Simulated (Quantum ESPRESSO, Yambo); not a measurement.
# Beyond one shot: BP (honeycomb monolayer), part 2 of 2

Aim: iterate the self-energy on BP (honeycomb monolayer) and follow the gap from cycle to cycle.

Quantum ESPRESSO 7.5 and Yambo 5.3.0; PBE and many-body steps on it, plane waves. Known limits of the many-body steps: not at the basis limit.

So far. Step 4 (G0W0): The gap on the mesh goes from 0.90 eV to 1.93 eV, a correction of +1.03 eV. Step 5 (evGW0, cycle 1): Against G0W0 in Yambo (9×9×1 mesh, 62 bands, screening to 108.8 eV, Godby-Needs plasmon pole), the gap moves by +0.153 eV.

### 6. evGW0, cycle 2

Level of this step: evGW0 on PBE, plane waves, norm-conserving pseudopotentials (Yambo).

The corrected levels of the last cycle go back in.

gw3.in reads:

```
HF_and_locXC
gw0
dyson
ppa
em1d
rim_cut
rim_w
RandQpts= 3000000
RandGvec= 100 RL
CUTGeo= "slab z"
RandGvecW= 9 RL
EXXRLvcs= 68 Ry
VXCRLvcs= 272 Ry
Chimod= "HARTREE"
% BndsRnXp
 1 | 62 |
%
NGsBlkXp= 8 Ry
% LongDrXp
 1 | 1 | 0 |
%
% GbndRnge
 1 | 62 |
%
DysSolver= "n"
ExtendOut
PPAPntXp= 27.21138 eV
% QPkrange
 1 | 12 | 1 | 8 |
%
GfnQPdb= "E < ./gw2_fix/ndb.QP"
```

Started as:

```sh
OMP_NUM_THREADS=1 mpirun -n 4 yambo -F gw3.in -J gw3,gw1_W -C gw3 > gw3.log
```

The program printed:

```text
 Yambo, version 5.3.0

 [02] CORE Variables Setup
 =========================

  [... cell, symmetries and grids as in the set-up ...]

  [02.05] Energies & Occupations
  ==============================

  [X] === General ===
  [X] Electronic Temperature                        :  0.000000  0.000000 [eV K]
  [X] Bosonic    Temperature                        :  0.000000  0.000000 [eV K]
  [X] Finite Temperature mode                       : no
  [X] El. density                                   :  0.63916E+23 [cm-3]
[...]
Sx RL components                                 :   7923

  QP @ state[ 1 ] K range                          :   1  12
  QP @ state[ 1 ] b range                          :   1   8
  GF energies kind                                 : Perdew, Burke & Ernzerhof(X)+Perdew, Burke & Ernzerhof(C)+ E < ./gw1/ndb.QP + @E Fit+ E < ./gw2_fix/
  GF WF`s kind                                     : Perdew, Burke & Ernzerhof(X)+Perdew, Burke & Ernzerhof(C)
  Xs energies kind                                 : Perdew, Burke & Ernzerhof(X)+Perdew, Burke & Ernzerhof(C)
  Xs WF`s kind                                     : Perdew, Burke & Ernzerhof(X)+Perdew, Burke & Ernzerhof(C)

 [16] Game Over & Game summary
```

Numbers from this step:

* quasiparticle gap on the mesh: 2.106 eV
* gap of the density functional on the mesh: 0.8986 eV
* k of the valence top: 0.3333, 0.3333, 0
* k of the conduction bottom: 0.3333, 0.3333, 0
* least direct quasiparticle gap on the computed points: 2.106 eV

Against the cycle before, the gap moves by +0.021 eV.

The program's own table gives 2.388 eV, which is too large where the input levels are shifted: this version takes Σc at the unshifted level E₀, yet steps from the shifted one. The value above is the Newton step from E₀, E₀ + Z(Σc + Σx − Vxc), rebuilt from the printed columns.

### 7. evGW0, cycle 3

gw4.in, as its differences from gw3.in of step 6:

```diff
@@ -30,2 +30,2 @@
 %
-GfnQPdb= "E < ./gw2_fix/ndb.QP"
+GfnQPdb= "E < ./gw3_fix/ndb.QP"
```

Started as:

```sh
OMP_NUM_THREADS=1 mpirun -n 4 yambo -F gw4.in -J gw4,gw1_W -C gw4 > gw4.log
```

The program printed:

```text
 Yambo, version 5.3.0

 [02] CORE Variables Setup
 =========================

  [... cell, symmetries and grids as in the set-up ...]

  [02.05] Energies & Occupations
  ==============================

  [X] === General ===
  [X] Electronic Temperature                        :  0.000000  0.000000 [eV K]
  [X] Bosonic    Temperature                        :  0.000000  0.000000 [eV K]
  [X] Finite Temperature mode                       : no
  [X] El. density                                   :  0.63916E+23 [cm-3]
[...]
Sx RL components                                 :   7923

  QP @ state[ 1 ] K range                          :   1  12
  QP @ state[ 1 ] b range                          :   1   8
  GF energies kind                                 : Perdew, Burke & Ernzerhof(X)+Perdew, Burke & Ernzerhof(C)+ E < ./gw1/ndb.QP + @E Fit+ E < ./gw2_fix/
  GF WF`s kind                                     : Perdew, Burke & Ernzerhof(X)+Perdew, Burke & Ernzerhof(C)
  Xs energies kind                                 : Perdew, Burke & Ernzerhof(X)+Perdew, Burke & Ernzerhof(C)
  Xs WF`s kind                                     : Perdew, Burke & Ernzerhof(X)+Perdew, Burke & Ernzerhof(C)

 [16] Game Over & Game summary
```

This step gave:

```yaml
quasiparticle_gap_on_the_mesh: 2.109 eV
gap_of_the_density_functional_on_the_mesh: 0.8986 eV
k_of_the_valence_top: 0.3333, 0.3333, 0
k_of_the_conduction_bottom: 0.3333, 0.3333, 0
least_direct_quasiparticle_gap_on_the_computed_points: 2.109 eV
```

Against the cycle before, the gap moves by +0.003 eV.

The program's own table gives 2.395 eV, which is too large where the input levels are shifted: this version takes Σc at the unshifted level E₀, yet steps from the shifted one. The value above is the Newton step from E₀, E₀ + Z(Σc + Σx − Vxc), rebuilt from the printed columns.

### 8. evGW, cycle 1

This step: evGW on PBE, plane waves, norm-conserving pseudopotentials.

gw5.in, as its differences from gw4.in of step 7:

```diff
@@ -30,2 +30,3 @@
 %
-GfnQPdb= "E < ./gw3_fix/ndb.QP"
+GfnQPdb= "E < ./gw1/ndb.QP"
+XfnQPdb= "E < ./gw1/ndb.QP"
```

Started as:

```sh
OMP_NUM_THREADS=1 mpirun -n 4 yambo -F gw5.in -J gw5 -C gw5 > gw5.log
```

The program printed:

```text
 Yambo, version 5.3.0

 [02] CORE Variables Setup
 =========================

  [... cell, symmetries and grids as in the set-up ...]

  [02.05] Energies & Occupations
  ==============================

  [X] === General ===
  [X] Electronic Temperature                        :  0.000000  0.000000 [eV K]
  [X] Bosonic    Temperature                        :  0.000000  0.000000 [eV K]
  [X] Finite Temperature mode                       : no
  [X] El. density                                   :  0.63916E+23 [cm-3]
[...]
Sx RL components                                 :   7923

  QP @ state[ 1 ] K range                          :   1  12
  QP @ state[ 1 ] b range                          :   1   8
  GF energies kind                                 : Perdew, Burke & Ernzerhof(X)+Perdew, Burke & Ernzerhof(C)+ E < ./gw1/ndb.QP + @E Fit
  GF WF`s kind                                     : Perdew, Burke & Ernzerhof(X)+Perdew, Burke & Ernzerhof(C)
  Xs energies kind                                 : Perdew, Burke & Ernzerhof(X)+Perdew, Burke & Ernzerhof(C)
  Xs WF`s kind                                     : Perdew, Burke & Ernzerhof(X)+Perdew, Burke & Ernzerhof(C)

 [18] Game Over & Game summary
```

Numbers from this step:

```yaml
quasiparticle_gap_on_the_mesh: 2.295 eV
gap_of_the_density_functional_on_the_mesh: 0.8986 eV
k_of_the_valence_top: 0.3333, 0.3333, 0
k_of_the_conduction_bottom: 0.3333, 0.3333, 0
least_direct_quasiparticle_gap_on_the_computed_points: 2.295 eV
```

Against G0W0 in Yambo (9×9×1 mesh, 62 bands, screening to 108.8 eV, Godby-Needs plasmon pole), the gap moves by +0.364 eV.

The program's own table gives 2.515 eV, which is too large where the input levels are shifted: this version takes Σc at the unshifted level E₀, yet steps from the shifted one. The value above is the Newton step from E₀, E₀ + Z(Σc + Σx − Vxc), rebuilt from the printed columns.

### 9. evGW, cycle 2

gw6.in, as its differences from gw5.in of step 8:

```diff
@@ -30,3 +30,3 @@
 %
-GfnQPdb= "E < ./gw1/ndb.QP"
-XfnQPdb= "E < ./gw1/ndb.QP"
+GfnQPdb= "E < ./gw5_fix/ndb.QP"
+XfnQPdb= "E < ./gw5_fix/ndb.QP"
```

Started as:

```sh
OMP_NUM_THREADS=1 mpirun -n 4 yambo -F gw6.in -J gw6 -C gw6 > gw6.log
```

The program printed:

```text
 Yambo, version 5.3.0

 [02] CORE Variables Setup
 =========================

  [... cell, symmetries and grids as in the set-up ...]

  [02.05] Energies & Occupations
  ==============================

  [X] === General ===
  [X] Electronic Temperature                        :  0.000000  0.000000 [eV K]
  [X] Bosonic    Temperature                        :  0.000000  0.000000 [eV K]
  [X] Finite Temperature mode                       : no
  [X] El. density                                   :  0.63916E+23 [cm-3]
[...]
Sx RL components                                 :   7923

  QP @ state[ 1 ] K range                          :   1  12
  QP @ state[ 1 ] b range                          :   1   8
  GF energies kind                                 : Perdew, Burke & Ernzerhof(X)+Perdew, Burke & Ernzerhof(C)+ E < ./gw1/ndb.QP + @E Fit+ E < ./gw5_fix/
  GF WF`s kind                                     : Perdew, Burke & Ernzerhof(X)+Perdew, Burke & Ernzerhof(C)
  Xs energies kind                                 : Perdew, Burke & Ernzerhof(X)+Perdew, Burke & Ernzerhof(C)
  Xs WF`s kind                                     : Perdew, Burke & Ernzerhof(X)+Perdew, Burke & Ernzerhof(C)

 [18] Game Over & Game summary
```

This step gave:

```yaml
quasiparticle_gap_on_the_mesh: 2.404 eV
gap_of_the_density_functional_on_the_mesh: 0.8986 eV
k_of_the_valence_top: 0.3333, 0.3333, 0
k_of_the_conduction_bottom: 0.3333, 0.3333, 0
least_direct_quasiparticle_gap_on_the_computed_points: 2.404 eV
```

Against the cycle before, the gap moves by +0.109 eV.

The program's own table gives 2.678 eV, which is too large where the input levels are shifted: this version takes Σc at the unshifted level E₀, yet steps from the shifted one. The value above is the Newton step from E₀, E₀ + Z(Σc + Σx − Vxc), rebuilt from the printed columns.

### 10. evGW, cycle 3

gw7.in, as its differences from gw6.in of step 9:

```diff
@@ -30,3 +30,3 @@
 %
-GfnQPdb= "E < ./gw5_fix/ndb.QP"
-XfnQPdb= "E < ./gw5_fix/ndb.QP"
+GfnQPdb= "E < ./gw6_fix/ndb.QP"
+XfnQPdb= "E < ./gw6_fix/ndb.QP"
```

Started as:

```sh
OMP_NUM_THREADS=1 mpirun -n 4 yambo -F gw7.in -J gw7 -C gw7 > gw7.log
```

The program printed:

```text
 Yambo, version 5.3.0

 [02] CORE Variables Setup
 =========================

  [... cell, symmetries and grids as in the set-up ...]

  [02.05] Energies & Occupations
  ==============================

  [X] === General ===
  [X] Electronic Temperature                        :  0.000000  0.000000 [eV K]
  [X] Bosonic    Temperature                        :  0.000000  0.000000 [eV K]
  [X] Finite Temperature mode                       : no
  [X] El. density                                   :  0.63916E+23 [cm-3]
[...]
Sx RL components                                 :   7923

  QP @ state[ 1 ] K range                          :   1  12
  QP @ state[ 1 ] b range                          :   1   8
  GF energies kind                                 : Perdew, Burke & Ernzerhof(X)+Perdew, Burke & Ernzerhof(C)+ E < ./gw1/ndb.QP + @E Fit+ E < ./gw5_fix/
  GF WF`s kind                                     : Perdew, Burke & Ernzerhof(X)+Perdew, Burke & Ernzerhof(C)
  Xs energies kind                                 : Perdew, Burke & Ernzerhof(X)+Perdew, Burke & Ernzerhof(C)
  Xs WF`s kind                                     : Perdew, Burke & Ernzerhof(X)+Perdew, Burke & Ernzerhof(C)

 [18] Game Over & Game summary
```

Numbers from this step:

- quasiparticle gap on the mesh: 2.438 eV
- gap of the density functional on the mesh: 0.8986 eV
- k of the valence top: 0.3333, 0.3333, 0
- k of the conduction bottom: 0.3333, 0.3333, 0
- least direct quasiparticle gap on the computed points: 2.438 eV

Against the cycle before, the gap moves by +0.034 eV.

The program's own table gives 2.726 eV, which is too large where the input levels are shifted: this version takes Σc at the unshifted level E₀, yet steps from the shifted one. The value above is the Newton step from E₀, E₀ + Z(Σc + Σx − Vxc), rebuilt from the printed columns.

### 11. evGW, cycle 4

gw8.in, as its differences from gw7.in of step 10:

```diff
@@ -30,3 +30,3 @@
 %
-GfnQPdb= "E < ./gw6_fix/ndb.QP"
-XfnQPdb= "E < ./gw6_fix/ndb.QP"
+GfnQPdb= "E < ./gw7_fix/ndb.QP"
+XfnQPdb= "E < ./gw7_fix/ndb.QP"
```

Started as:

```sh
OMP_NUM_THREADS=1 mpirun -n 4 yambo -F gw8.in -J gw8 -C gw8 > gw8.log
```

The program printed:

```text
 Yambo, version 5.3.0

 [02] CORE Variables Setup
 =========================

  [... cell, symmetries and grids as in the set-up ...]

  [02.05] Energies & Occupations
  ==============================

  [X] === General ===
  [X] Electronic Temperature                        :  0.000000  0.000000 [eV K]
  [X] Bosonic    Temperature                        :  0.000000  0.000000 [eV K]
  [X] Finite Temperature mode                       : no
  [X] El. density                                   :  0.63916E+23 [cm-3]
[...]
Sx RL components                                 :   7923

  QP @ state[ 1 ] K range                          :   1  12
  QP @ state[ 1 ] b range                          :   1   8
  GF energies kind                                 : Perdew, Burke & Ernzerhof(X)+Perdew, Burke & Ernzerhof(C)+ E < ./gw1/ndb.QP + @E Fit+ E < ./gw5_fix/
  GF WF`s kind                                     : Perdew, Burke & Ernzerhof(X)+Perdew, Burke & Ernzerhof(C)
  Xs energies kind                                 : Perdew, Burke & Ernzerhof(X)+Perdew, Burke & Ernzerhof(C)
  Xs WF`s kind                                     : Perdew, Burke & Ernzerhof(X)+Perdew, Burke & Ernzerhof(C)

 [18] Game Over & Game summary
```

This step gave:

```
quasiparticle gap on the mesh                         : 2.448 eV
gap of the density functional on the mesh             : 0.8986 eV
k of the valence top                                  : 0.3333, 0.3333, 0
k of the conduction bottom                            : 0.3333, 0.3333, 0
least direct quasiparticle gap on the computed points : 2.448 eV
```

Against the cycle before, the gap moves by +0.011 eV.

The program's own table gives 2.741 eV, which is too large where the input levels are shifted: this version takes Σc at the unshifted level E₀, yet steps from the shifted one. The value above is the Newton step from E₀, E₀ + Z(Σc + Σx − Vxc), rebuilt from the printed columns.

### 12. evGW, cycle 5

gw9.in, as its differences from gw8.in of step 11:

```diff
@@ -30,3 +30,3 @@
 %
-GfnQPdb= "E < ./gw7_fix/ndb.QP"
-XfnQPdb= "E < ./gw7_fix/ndb.QP"
+GfnQPdb= "E < ./gw8_fix/ndb.QP"
+XfnQPdb= "E < ./gw8_fix/ndb.QP"
```

Started as:

```sh
OMP_NUM_THREADS=1 mpirun -n 4 yambo -F gw9.in -J gw9 -C gw9 > gw9.log
```

The program printed:

```text
 Yambo, version 5.3.0

 [02] CORE Variables Setup
 =========================

  [... cell, symmetries and grids as in the set-up ...]

  [02.05] Energies & Occupations
  ==============================

  [X] === General ===
  [X] Electronic Temperature                        :  0.000000  0.000000 [eV K]
  [X] Bosonic    Temperature                        :  0.000000  0.000000 [eV K]
  [X] Finite Temperature mode                       : no
  [X] El. density                                   :  0.63916E+23 [cm-3]
[...]
Sx RL components                                 :   7923

  QP @ state[ 1 ] K range                          :   1  12
  QP @ state[ 1 ] b range                          :   1   8
  GF energies kind                                 : Perdew, Burke & Ernzerhof(X)+Perdew, Burke & Ernzerhof(C)+ E < ./gw1/ndb.QP + @E Fit+ E < ./gw5_fix/
  GF WF`s kind                                     : Perdew, Burke & Ernzerhof(X)+Perdew, Burke & Ernzerhof(C)
  Xs energies kind                                 : Perdew, Burke & Ernzerhof(X)+Perdew, Burke & Ernzerhof(C)
  Xs WF`s kind                                     : Perdew, Burke & Ernzerhof(X)+Perdew, Burke & Ernzerhof(C)

 [18] Game Over & Game summary
```

This step gave:

```
quasiparticle gap on the mesh                         : 2.452 eV
gap of the density functional on the mesh             : 0.8986 eV
k of the valence top                                  : 0.3333, 0.3333, 0
k of the conduction bottom                            : 0.3333, 0.3333, 0
least direct quasiparticle gap on the computed points : 2.452 eV
```

Against the cycle before, the gap moves by +0.004 eV.

The program's own table gives 2.746 eV, which is too large where the input levels are shifted: this version takes Σc at the unshifted level E₀, yet steps from the shifted one. The value above is the Newton step from E₀, E₀ + Z(Σc + Σx − Vxc), rebuilt from the printed columns.

### 13. Side by side

```tsv
run	mesh	bands	screening cutoff (eV)	DFT gap (eV)	gap on the mesh (eV)	direct (eV)
G0W0	9×9×1	62	108.8	0.899	1.931	1.931
evGW0, cycle 1	9×9×1	62	108.8	0.899	2.084	2.084
evGW0, cycle 2	9×9×1	62	108.8	0.899	2.106	2.106
evGW0, cycle 3	9×9×1	62	108.8	0.899	2.109	2.109
evGW, cycle 1	9×9×1	62	108.8	0.899	2.295	2.295
evGW, cycle 2	9×9×1	62	108.8	0.899	2.404	2.404
evGW, cycle 3	9×9×1	62	108.8	0.899	2.438	2.438
evGW, cycle 4	9×9×1	62	108.8	0.899	2.448	2.448
evGW, cycle 5	9×9×1	62	108.8	0.899	2.452	2.452
```

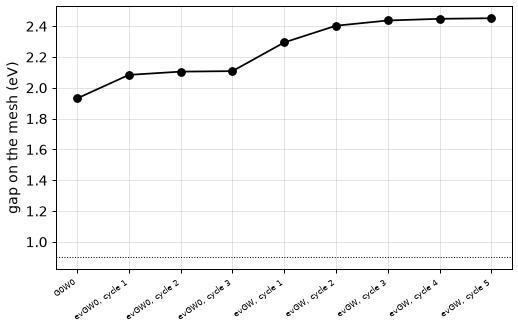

The gap through the cycles; the dotted line is the starting gap.

### 14. What came out

```yaml
g0w0: 1.931 eV
evgw0_cycle_1: 2.084 eV
evgw0_cycle_2: 2.106 eV
evgw0_cycle_3: 2.109 eV
evgw_cycle_1: 2.295 eV
evgw_cycle_2: 2.404 eV
evgw_cycle_3: 2.438 eV
evgw_cycle_4: 2.448 eV
evgw_cycle_5: 2.452 eV
known_limits: not at the basis limit
```

In words: evGW0 ends at 2.11 eV, +0.18 eV from G0W0, after 3 cycles; the last moved the gap by 0.003 eV. evGW ends at 2.45 eV, +0.52 eV from G0W0, after 5 cycles; the last moved the gap by 0.004 eV. Bands and cutoff are finite, so the gap is not at the basis limit. The miss can reach some tenths of an eV and take either sign; the mesh is an error of its own.

[Paths, hosts, dates, memory and timing lines, banners, echoed tables and standing remarks are left out of the program output.]

[Logs are printed without paths, hosts, clocks, repeated set-up lines and the standing remarks that a program may print on its own settings, such as how far it seeks lower states.]

[Runs of the session that timed out or met a known fault of the program may be left out.]

[Hosts, paths, dates, database ids (printed as entryN), source tags and the programs' standing remarks are cut or masked in the printed files.]
